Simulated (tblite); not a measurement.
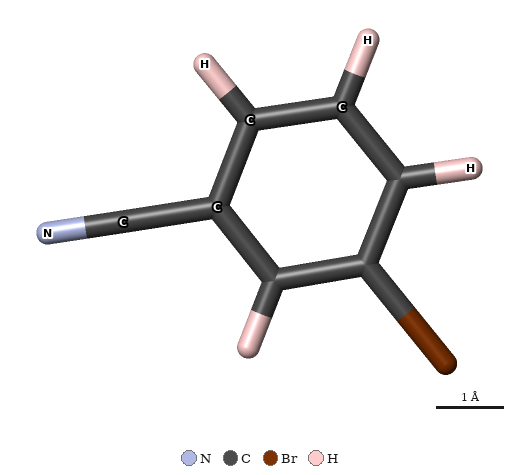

The starting structure (stick view, seen on its broad side). Bond lengths as drawn: Br–C 1.91 Å, C–C 1.38 to 1.42 Å, C–H 1.08 Å and C–N 1.15 Å.

**Molecular dynamics, with input and output: C7H4BrN**

- system: C7H4BrN (3-bromobenzonitrile)
- method: GFN2-xTB Langevin dynamics, gas phase (tblite 0.8.0)

**Input**
```
{"job": {"kind": "md", "xc": "GFN2-xTB", "basis": "xTB", "temperature": 200, "steps": 2000, "every": 50}, "charge": 0, "multiplicity": 1}
N     -3.156955    -1.789817    -0.376470
C     -2.173199    -1.215010    -0.258762
C     -0.959743    -0.499713    -0.114124
C     -0.970468     0.895415    -0.098809
C      0.219925     1.584329     0.041869
C      1.418095     0.900044     0.165849
C      1.413509    -0.486665     0.149739
Br     3.061416    -1.428600     0.321931
C      0.238570    -1.201382     0.011919
H     -1.906579     1.424382    -0.194845
H      0.219602     2.663300     0.056041
H      2.348764     1.435078     0.275411
H      0.242675    -2.280875     0.002521
```

The first line tells a small driver script what to run in tblite; the rest is the geometry in Å.

Machine: 1 CPU thread, shared host.

Command:
```bash
OMP_NUM_THREADS=1 python <driver script> task.json out
```

**What the program printed**
```
t/fs     T/K      E/eV
    0.0   166.7   -652.48094
   25.0   133.3   -652.35311
   50.0   186.9   -652.17766
   75.0   189.4   -652.18969
  100.0   208.2   -652.22971
  125.0   125.5   -652.03170
  150.0   259.1   -652.15692
  175.0   197.6   -652.02755
  200.0   253.5   -652.14854
  225.0   287.7   -652.21729
  250.0   139.0   -652.14311
  275.0   234.6   -652.27659
  300.0   170.3   -652.27702
  325.0   241.7   -652.24267
  350.0   301.8   -652.18152
  375.0   204.2   -652.05436
  400.0   178.9   -652.16276
  425.0   177.0   -652.16116
  450.0   237.1   -652.12146
  475.0   300.6   -652.08789
  500.0   202.0   -652.06227
  525.0   240.5   -652.19521
  550.0   294.2   -652.06300
  575.0   302.4   -652.12495
  600.0   254.7   -652.15383
  625.0   249.8   -652.01967
  650.0   164.8   -651.95803
  675.0   228.5   -652.14837
  700.0   219.0   -652.02105
  725.0   316.2   -652.03315
  750.0   238.4   -652.14393
  775.0   197.2   -652.10738
  800.0   290.0   -652.13922
  825.0   237.2   -652.07188
  850.0   271.3   -652.14123
  875.0   252.5   -652.01491
  900.0   294.3   -652.15633
  925.0   250.5   -652.02680
  950.0   299.0   -652.06527
  975.0   263.9   -652.10164
 1000.0   340.0   -652.04663
```

**Trajectory as extended XYZ (Å, eV, eV/Å), 16 of the 41 frames kept, from step=0 to step=40**
```
13
Properties=species:S:1:pos:R:3:forces:R:3 step=0 time_fs=0.0 energy=-652.48094 temperature=166.7
N    -3.1570   -1.7898   -0.3765   -0.0030  -0.0021  -0.0002
C    -2.1732   -1.2150   -0.2588   -0.0015   0.0024   0.0018
C    -0.9597   -0.4997   -0.1141   -0.0054   0.0001   0.0000
C    -0.9705    0.8954   -0.0988    0.0009  -0.0047   0.0047
C     0.2199    1.5843    0.0419    0.0088   0.0005   0.0013
C     1.4181    0.9000    0.1658    0.0017  -0.0013   0.0024
C     1.4135   -0.4867    0.1497    0.0062   0.0005   0.0017
Br    3.0614   -1.4286    0.3219   -0.0046   0.0013  -0.0001
C     0.2386   -1.2014    0.0119    0.0017   0.0053   0.0008
H    -1.9066    1.4244   -0.1948    0.0016  -0.0081  -0.0039
H     0.2196    2.6633    0.0560    0.0007   0.0028  -0.0021
H     2.3488    1.4351    0.2754   -0.0053   0.0006  -0.0015
H     0.2427   -2.2809    0.0025   -0.0019   0.0026  -0.0049
13
Properties=species:S:1:pos:R:3:forces:R:3 step=3 time_fs=75.0 energy=-652.18969 temperature=189.4
N    -3.1106   -1.6951   -0.2223   -0.1342  -0.1414  -0.1438
C    -2.1074   -1.1452   -0.2688   -0.4348  -0.0641   0.1319
C    -0.9042   -0.4331   -0.1955   -0.0693   1.7902   0.1398
C    -0.9350    0.9805   -0.0421    1.8875  -0.5201   0.1025
C     0.3030    1.6381    0.1111   -0.0689  -0.9078  -0.5231
C     1.5109    0.9394    0.0506   -0.8319  -1.0132   0.3183
C     1.4963   -0.4519    0.0262   -1.1645   0.2388  -0.1921
Br    2.9792   -1.5122    0.3468    0.9721  -0.2747  -0.0297
C     0.2918   -1.1100   -0.1351   -0.1652  -1.6767   0.0587
H    -1.8554    1.5072   -0.0207   -0.4565   0.2847   0.0328
H     0.4364    2.6882    0.2569   -0.5500   0.4421  -0.0600
H     2.4717    1.3691    0.1107    0.6011   0.8615   0.1636
H     0.2091   -2.2243   -0.1604    0.4146   0.9808   0.0010
13
Properties=species:S:1:pos:R:3:forces:R:3 step=5 time_fs=125.0 energy=-652.03170 temperature=125.5
N    -3.1438   -1.7663   -0.0437    0.0409   0.3019  -0.0941
C    -2.2108   -1.1028   -0.1221   -0.0658  -0.6699   0.0182
C    -0.9732   -0.4257   -0.1239   -0.2935   1.1555  -0.0835
C    -0.9507    0.9647   -0.1204   -0.9409   2.5321   0.3102
C     0.2681    1.6261   -0.0133    0.6426   0.3364  -0.2692
C     1.4541    0.9034    0.1535   -0.2368   0.4212   0.0303
C     1.4502   -0.4713    0.1430   -1.4132  -0.7858  -0.6913
Br    3.0491   -1.4965    0.2794   -0.1418   0.1122   0.0342
C     0.2162   -1.1262   -0.1041    1.0471   1.6048   0.7210
H    -1.8925    1.6499   -0.1212    1.4866  -1.5999  -0.1687
H     0.4574    2.7240   -0.1143   -0.8866  -1.0415   0.2637
H     2.3498    1.4771    0.3047    0.3163  -0.1449  -0.0042
H     0.0735   -2.1403   -0.1836    0.4450  -2.2220  -0.0666
13
Properties=species:S:1:pos:R:3:forces:R:3 step=8 time_fs=200.0 energy=-652.14854 temperature=253.5
N    -3.2188   -1.5324   -0.1817   -2.4076  -1.1763  -0.1187
C    -2.2030   -1.0481   -0.1489    2.4733   1.2146   0.1431
C    -0.9371   -0.4141   -0.0813   -0.4776   1.8304   0.3275
C    -0.8488    1.0101   -0.0531   -1.0076  -0.3850  -0.2579
C     0.3797    1.6194   -0.0256   -0.6764   1.5335   0.0442
C     1.5085    0.8690    0.1706    2.0086   1.4467  -0.5593
C     1.4329   -0.4903    0.1343    0.6186  -0.3787   0.3296
Br    3.0088   -1.5442    0.2707    0.1631  -0.0361   0.0534
C     0.2337   -1.1304    0.0291   -0.5076   0.3347  -0.1436
H    -1.6981    1.7172   -0.0618    0.1533  -1.0588  -0.2028
H     0.3393    2.7360   -0.1535    0.6100  -1.2401   0.4151
H     2.5072    1.3600    0.2153   -0.8407  -0.3871   0.0501
H     0.2051   -2.1676    0.0375   -0.1095  -1.6977  -0.0806
13
Properties=species:S:1:pos:R:3:forces:R:3 step=11 time_fs=275.0 energy=-652.27659 temperature=234.6
N    -3.2329   -1.2629   -0.1556    0.3692   0.1515  -0.0724
C    -2.1948   -0.7834   -0.0404   -0.9502  -0.1970   0.3432
C    -0.9283   -0.2084    0.1453    0.5781  -1.2286  -0.4764
C    -0.7310    1.1474    0.2563    0.0435  -0.0823   0.1887
C     0.5535    1.6449    0.2184   -0.5482   1.6912  -0.1311
C     1.6434    0.8505    0.1065    1.2672  -0.3008  -0.0238
C     1.4017   -0.5112    0.0708    1.7191  -0.7969   0.2284
Br    2.9517   -1.6844    0.1421   -0.1979   0.1550  -0.1713
C     0.1778   -1.0988    0.0609   -1.0539   1.0626  -0.3080
H    -1.5530    1.8099    0.3925   -0.4626   0.2714  -0.0859
H     0.6578    2.7238    0.2033    0.1365  -0.0370   0.1606
H     2.6712    1.2594    0.0456   -0.8449  -0.4010   0.0953
H     0.0388   -2.1398   -0.1409   -0.0559  -0.2883   0.2528
13
Properties=species:S:1:pos:R:3:forces:R:3 step=13 time_fs=325.0 energy=-652.24267 temperature=241.7
N    -3.1672   -1.1697    0.0371   -0.3265  -0.1373  -0.1233
C    -2.1651   -0.6231   -0.0037    0.3705   0.6190   0.1750
C    -0.8764   -0.0083    0.0552   -0.4877  -2.0740   0.2824
C    -0.6423    1.3106    0.2836    1.5497   0.7433  -0.4709
C     0.6774    1.7548    0.3236    0.0769  -0.3823   0.7284
C     1.7315    0.8445    0.3487   -0.1167   0.0743  -0.3909
C     1.4906   -0.5142    0.2026   -1.3608  -0.1177  -0.3651
Br    2.8687   -1.8232    0.0327   -0.0246   0.2631   0.1872
C     0.1529   -0.9463    0.0550    1.6709   1.1791   0.1963
H    -1.4439    1.9712    0.3138   -1.1051   1.1188   0.0786
H     0.9424    2.7922    0.4781   -0.3070  -0.0216  -0.1182
H     2.7264    1.2443    0.4147    0.2619  -0.1561   0.0455
H    -0.0634   -1.9683   -0.0287   -0.2015  -1.1087  -0.2250
13
Properties=species:S:1:pos:R:3:forces:R:3 step=16 time_fs=400.0 energy=-652.16276 temperature=178.9
N    -3.2107   -0.8225    0.1049   -1.4778  -0.4246  -0.1326
C    -2.1550   -0.4037    0.0647   -0.6095  -0.1885   0.0949
C    -0.8493   -0.0139    0.1500    2.1798   0.5090   0.5056
C    -0.4822    1.2759    0.5579   -0.1887  -0.2158  -0.8386
C     0.8268    1.6970    0.5421    0.8591   0.4157   0.3331
C     1.8468    0.7710    0.4068   -0.1515  -0.6585  -1.0190
C     1.4471   -0.5443    0.1495    0.8618  -0.2403  -0.1318
Br    2.8056   -1.8800   -0.0641    0.1216   0.0509  -0.0121
C     0.1546   -0.9693   -0.0479    0.1583   1.2666   0.3527
H    -1.2618    1.9831    0.6597   -0.5959   0.6113   0.2740
H     1.1061    2.7488    0.6530   -0.3416  -0.3909   0.1116
H     2.8978    1.0099    0.2209   -0.4805   0.1172   0.6041
H    -0.0364   -1.9463   -0.3899   -0.3351  -0.8522  -0.1420
13
Properties=species:S:1:pos:R:3:forces:R:3 step=19 time_fs=475.0 energy=-652.08789 temperature=300.6
N    -3.3125   -0.6721    0.0502    0.5750   0.0028  -0.1523
C    -2.1930   -0.4076    0.0945   -1.1491   0.0826   0.4901
C    -0.8572   -0.0011    0.2317    0.6700  -2.0890  -0.1189
C    -0.5116    1.3155    0.4051   -1.7647   0.3238   0.1223
C     0.7844    1.6548    0.2872    2.0926   1.7384   0.4240
C     1.7724    0.7328    0.0910    1.3191  -1.7414  -0.6955
C     1.4587   -0.6648    0.1061   -1.2080   1.6169  -0.0068
Br    2.8592   -1.8690    0.0082    0.5064  -0.6700  -0.0449
C     0.1198   -1.0593    0.1754    0.3449   2.7271   0.0934
H    -1.2649    2.0787    0.6117    0.1262  -0.3518  -0.2396
H     1.0886    2.6992    0.4397   -0.1644  -0.3880  -0.2863
H     2.8359    0.9995   -0.1638   -1.2553  -0.1170   0.6089
H    -0.2304   -2.0422    0.2590   -0.0925  -1.1343  -0.1944
13
Properties=species:S:1:pos:R:3:forces:R:3 step=21 time_fs=525.0 energy=-652.19521 temperature=240.5
N    -3.3259   -0.7558    0.0661    0.5194   0.1085   0.3095
C    -2.2216   -0.4731    0.2231   -0.7615  -0.2726  -0.5109
C    -0.8664   -0.0877    0.2359    0.2108  -1.2565   0.1939
C    -0.5499    1.2541    0.2138   -1.6613   0.9139  -0.8984
C     0.7432    1.6583    0.1260    1.0644  -0.1112   0.2022
C     1.7839    0.7472    0.2449   -1.1846  -0.3821  -0.5393
C     1.4545   -0.5966    0.1916    0.0437  -0.1308   0.0803
Br    2.8738   -1.8341    0.0168    0.2143  -0.3096   0.0723
C     0.1528   -1.0542    0.1656   -0.2352  -0.5731   0.1292
H    -1.3730    1.9815    0.0118    0.7177  -0.6035   0.5533
H     0.9478    2.6707   -0.0943    0.3087   0.8962   0.1715
H     2.8013    0.9941    0.1810    0.9665   0.5908   0.0545
H    -0.0113   -2.1522    0.0606   -0.2031   1.1299   0.1821
13
Properties=species:S:1:pos:R:3:forces:R:3 step=24 time_fs=600.0 energy=-652.15383 temperature=254.7
N    -3.2987   -0.9646    0.1845   -0.7746  -0.1252   0.0101
C    -2.2590   -0.4975    0.1400    0.1566  -0.3198  -0.0621
C    -0.9391   -0.0567    0.1098    2.2226  -0.2751   0.1225
C    -0.5739    1.2716    0.3073   -1.3500   0.8446  -0.8389
C     0.7358    1.6937    0.1990   -0.6530  -0.6560   0.2229
C     1.7679    0.7722    0.1111   -0.6879   1.0754  -0.2269
C     1.4745   -0.5557    0.0333   -0.9717  -0.7001  -0.0182
Br    2.8945   -1.8361    0.0752   -0.2266   0.0451  -0.1500
C     0.1377   -0.9562   -0.0405   -0.0611  -2.0527   0.3580
H    -1.4176    1.9901    0.3056    0.7614  -0.2534   0.3414
H     0.9046    2.7375    0.2111    0.4071   0.6971   0.0809
H     2.7324    1.1606   -0.0144    1.2791   0.1601   0.1300
H    -0.0260   -2.0799   -0.1281   -0.1018   1.5600   0.0305
13
Properties=species:S:1:pos:R:3:forces:R:3 step=27 time_fs=675.0 energy=-652.14837 temperature=228.5
N    -3.2483   -1.1217    0.3072   -0.2797  -0.0129  -0.2363
C    -2.2303   -0.6336    0.1156   -0.0853  -0.0646   0.5419
C    -0.9292   -0.1197    0.0872    1.7384   1.5261  -0.7090
C    -0.6237    1.2724    0.1455   -0.3670   0.0440   0.0608
C     0.7050    1.7720    0.0952   -1.4908  -2.9796   0.1937
C     1.7547    0.8501    0.0286   -1.4398  -0.5303  -0.1132
C     1.4542   -0.5271    0.0097    0.1484   0.5818  -0.1750
Br    2.8963   -1.8010    0.1165   -0.2272   0.2752  -0.1327
C     0.1598   -1.0018   -0.0548   -0.5692  -0.9156   1.0902
H    -1.4762    1.9883    0.2633    0.8998  -0.6931  -0.1439
H     0.8085    2.7920    0.2445    0.5535   1.4813  -0.0731
H     2.7632    1.1511   -0.0332    0.8035   0.3442   0.1296
H    -0.0533   -2.0922    0.0524    0.3154   0.9434  -0.4329
13
Properties=species:S:1:pos:R:3:forces:R:3 step=29 time_fs=725.0 energy=-652.03315 temperature=316.2
N    -3.2258   -1.2615    0.2479    1.5075   0.7037  -0.2038
C    -2.1839   -0.7659    0.1424   -1.2895  -0.3303   0.1902
C    -0.8905   -0.1780    0.0681    0.0764  -0.1376  -0.3425
C    -0.6642    1.1923    0.0775   -0.5166   2.0187   0.5562
C     0.6020    1.7778    0.0701    0.1785   0.5138  -0.2081
C     1.7138    0.9445    0.0203    0.8672  -0.1227   0.1841
C     1.5112   -0.4467   -0.0308   -1.2441  -0.2106   0.3006
Br    2.8924   -1.7640    0.1496    0.1870   0.4615  -0.2239
C     0.2007   -1.0302   -0.0430    1.7134   1.7638  -0.1753
H    -1.4870    1.9243    0.1856    0.1921  -0.7936  -0.1544
H     0.7888    2.9155    0.0983   -0.6368  -1.9804  -0.0482
H     2.7159    1.4623    0.0621   -1.0185  -1.1606  -0.0943
H     0.0777   -2.0660   -0.2184   -0.0168  -0.7256   0.2194
13
Properties=species:S:1:pos:R:3:forces:R:3 step=32 time_fs=800.0 energy=-652.13922 temperature=290.0
N    -3.1886   -1.4192    0.1125   -0.1017   0.0905   0.0027
C    -2.2281   -0.7999    0.0843    1.6980   0.9429  -0.0589
C    -0.9166   -0.1367    0.0429   -0.8075   0.5710  -0.1225
C    -0.6885    1.2590   -0.1099   -0.4344  -1.3566   0.3710
C     0.6097    1.6981   -0.1065    1.0277   1.9393   0.3331
C     1.7097    0.8789   -0.0345    1.4179  -1.0520  -0.2303
C     1.4784   -0.4797    0.0493   -0.1450  -0.3143   0.4341
Br    2.9051   -1.7251    0.2049    0.1514   0.0037  -0.0648
C     0.1966   -0.9620    0.1729   -0.7686  -0.0455  -0.4577
H    -1.5017    1.9531   -0.1600   -0.2383   0.1229  -0.0629
H     0.8897    2.7702   -0.0467   -0.7436  -0.5664  -0.3754
H     2.7943    1.1370   -0.0785   -1.2402   0.4710   0.0674
H    -0.0191   -1.9960    0.2730    0.1844  -0.8065   0.1642
13
Properties=species:S:1:pos:R:3:forces:R:3 step=35 time_fs=875.0 energy=-652.01491 temperature=252.5
N    -3.3070   -1.1814   -0.0513   -1.3883  -0.6247  -0.0833
C    -2.2633   -0.7416   -0.0074    1.3950   0.7675   0.3203
C    -0.9593   -0.1831    0.0249    0.2784  -0.2437  -0.0883
C    -0.7198    1.1129   -0.3396    0.6275   3.4751  -1.4291
C     0.6062    1.6153   -0.5407   -0.5330   0.6161   0.5097
C     1.6881    0.7854   -0.3384    0.8902  -0.5416   0.5878
C     1.4622   -0.5105    0.1274   -1.5606  -0.6500  -0.0076
Br    2.9587   -1.7096    0.3764   -0.4808   0.3239   0.0303
C     0.1336   -0.9925    0.3256    1.8995   1.4980  -0.8755
H    -1.5204    1.8830   -0.6019    0.7882  -1.4112   0.5362
H     0.8658    2.7017   -0.7518   -0.8855  -1.5142   0.0384
H     2.7542    1.0877   -0.4366   -1.0572   0.0093  -0.1281
H    -0.0734   -1.9722    0.5844    0.0266  -1.7045   0.5893
13
Properties=species:S:1:pos:R:3:forces:R:3 step=37 time_fs=925.0 energy=-652.02680 temperature=250.5
N    -3.3667   -0.9184   -0.2056   -1.1403  -0.4619   0.0262
C    -2.2337   -0.8187   -0.1309   -0.6407  -0.2305   0.0796
C    -0.9292   -0.4067   -0.1357    2.1895   2.3435  -0.6797
C    -0.7809    0.9597   -0.5790    1.2733  -1.5796   0.4611
C     0.4750    1.5538   -0.6380   -0.4003  -1.2814   0.7915
C     1.5822    0.8358   -0.2627   -0.0820  -2.7173   0.8015
C     1.4595   -0.5356    0.1498   -0.3875   0.9769  -0.7087
Br    2.9987   -1.6544    0.4996   -0.3390   0.5602  -0.0009
C     0.2157   -1.1356    0.2065   -0.6336  -0.5182   0.8386
H    -1.5851    1.5583   -0.8789   -1.2120   0.3098  -0.2106
H     0.5531    2.5761   -0.8539    0.1552   1.0500  -0.4391
H     2.5708    1.1772   -0.1851    0.9148   0.8950  -0.2591
H     0.0648   -2.1287    0.6836    0.3025   0.6534  -0.7003
13
Properties=species:S:1:pos:R:3:forces:R:3 step=40 time_fs=1000.0 energy=-652.04663 temperature=340.0
N    -3.3046   -1.0674   -0.0190   -1.1917  -0.3646  -0.0291
C    -2.2538   -0.6541   -0.1581    0.7281  -0.0572   0.3432
C    -0.9367   -0.1879   -0.2049    1.5874   0.1429  -0.7497
C    -0.7066    1.1344   -0.6527    1.2291  -1.7317   0.9953
C     0.6240    1.5590   -0.6741   -1.1510   0.8916   0.5234
C     1.6730    0.7814   -0.2287   -0.1199   0.6613   0.1515
C     1.4199   -0.5273    0.1573    0.9403  -0.7580  -0.5292
Br    2.9581   -1.7207    0.5110   -0.6958   0.5744   0.0593
C     0.1659   -1.0763    0.0809   -2.0591   0.4361   0.6968
H    -1.5201    1.7989   -0.7609   -0.5171   0.4245  -0.4526
H     0.7431    2.6272   -0.8399    0.4010  -0.2691  -0.2610
H     2.5919    1.3404   -0.0708    0.1506  -0.7822  -0.1668
H    -0.1356   -2.0786    0.4683    0.6981   0.8319  -0.5811
```

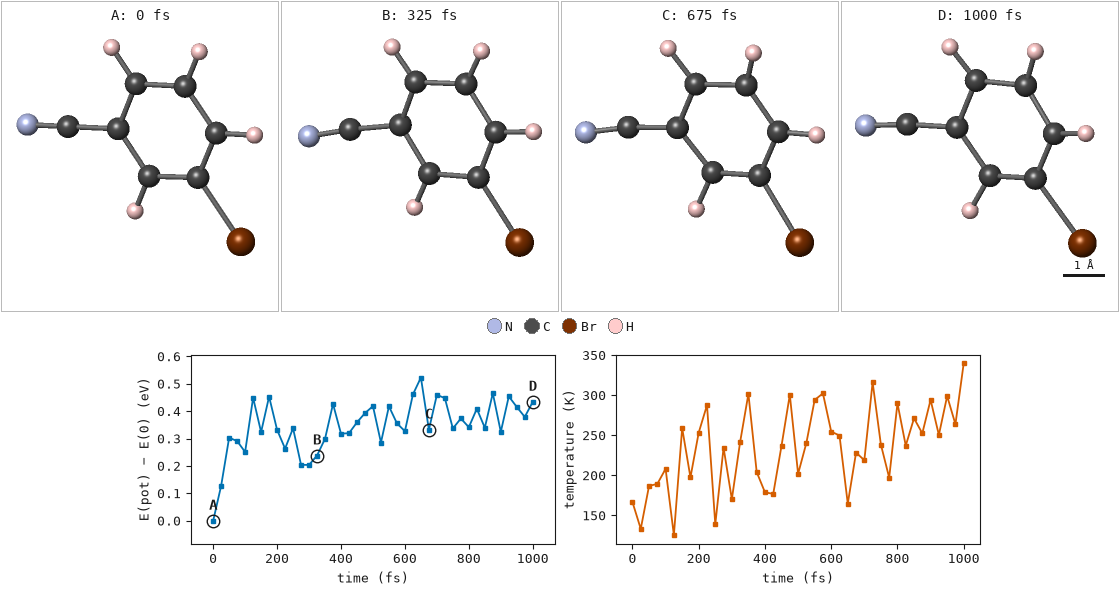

Frames of the molecular dynamics (ball-and-stick, seen at a tilt) above the curves, on which the letters mark them. The trajectory kept here has 41 frames over 1000 fs. The temperature starts at 167 K, ranges from 126 to 340 K and averages 257 K over the second half. The potential energy ends 0.434 eV above its first value. After an unweighted best fit of the last frame on the first, the root-mean-square displacement is 0.11 Å, and H12 has moved furthest (0.26 Å).

**Key numbers**

```csv
quantity,value
outcome,finished
mean temperature over the second half,257 K
trajectory,"41 frames kept, 1000 fs"
wall time,52 s
peak memory,0.18 GiB
```
